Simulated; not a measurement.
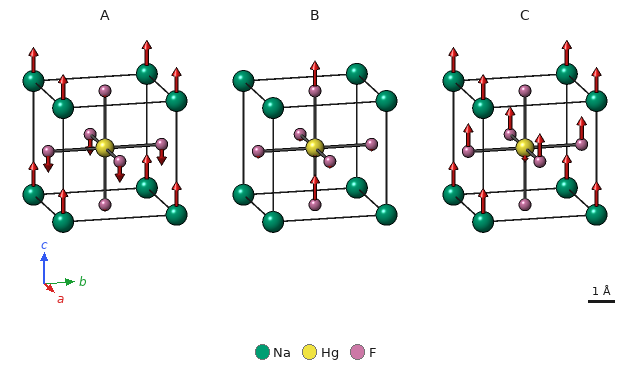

Three optical modes of solid NaHgF₃ (a generated structure) at the zone centre, in no order (one member of each degenerate set). Displacements are drawn as red arrows; their common scale and sign are arbitrary. A ball-and-stick model of the cell of the calculation, seen slightly off an axis.

Method: DFT PBE, scalar-relativistic, plane waves, PAW. Settings: plane-wave cutoff 420 eV; k-point mesh 8 × 8 × 8; occupations fixed; no spin polarisation.

Frequencies are those without the non-analytic (LO–TO) term.

**Order them from the lowest to the highest frequency (imaginary ones first).**

A (129i cm⁻¹), C (94 cm⁻¹), B (381 cm⁻¹). A, T₁u: The Hg atoms hardly move; all motion is along c; it mainly bends the F–Hg bonds; the kinetic energy is shared as Na 59 %, F 41 %. C, T₁u: All motion is along c; it mainly bends the F–Hg bonds; the kinetic energy is shared as F 44 %, Na 33 %, Hg 23 %. B, T₁u: The Na atoms hardly move; all motion is along c; of the bonds it mainly stretches F–Hg, some lengthening while others shorten; the kinetic energy is shared as F 94 %, Hg 6 %. Not drawn: 1 imaginary level (93i cm⁻¹), so the structure is unstable.

The PBE phonon run behind this took 6.4 min on one thread (processor not recorded). The program was a development build.
